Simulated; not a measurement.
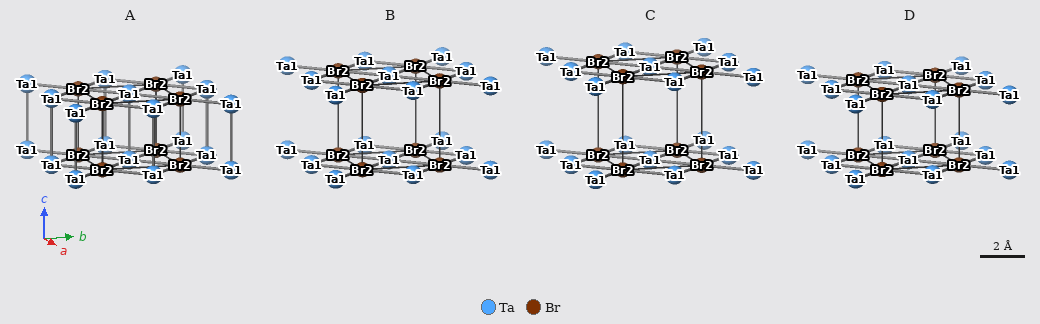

4 geometries from one relaxation of solid TaBr (a generated structure, set up in P4/mmm) (coarse preliminary run), in shuffled order. A ball-and-stick model of the cell of the calculation, seen slightly off an axis.

Computed with an electronic-structure code, DFT PBE, scalar-relativistic, plane waves, PAW. (plane-wave cutoff 420 eV; k-point mesh 4 × 4 × 4; occupations gaussian; smearing width 0.1 eV; collinear spin; cell and atoms relaxed; force threshold 0.04 eV/Å; at most 70 steps)

Question: Put them in the order of the run, from the start to the converged end.

Answer: C, B, D, A. They are steps 0, 2, 4, 8, at +608 meV per atom, +403 meV per atom, +163 meV per atom relative to the last. The atoms keep their places relative to the cell (all moves are under 0.005 Å). Cell: a = b 3.799 → 3.742 Å (−1.5 %), c 4.366 → 3.094 Å (−29.1 %). Volume −31.2 %. Among the contacts that change: Br2–Br2 4.366 → 3.094 Å, Ta1–Ta1 4.366 → 3.094 Å, Ta1–Br2 2.686 → 2.646 Å. The space group stays P4/mmm (No. 123). Over 7 accepted moves (8 points after the start) the energy falls by 608 meV per atom. All forces vanish by symmetry, so only the cell relaxes. The pressure goes from −5.04 to −0.11 GPa. At 1 point the geometry stayed and the basis and grid were re-selected for the new cell (energy shift of 0.5 meV per atom at most each time). The run may lie on a higher electronic state than the lowest, so the end point isn't shown to be the ground-state structure. The run took 26 s on 1 thread of Intel(R) Xeon(R) 6975P-C (Granite Rapids), on a shared host, peak memory 0.42 GiB.

Limits of the set-up: the k-point mesh may be coarse for a cell with partly filled bands.
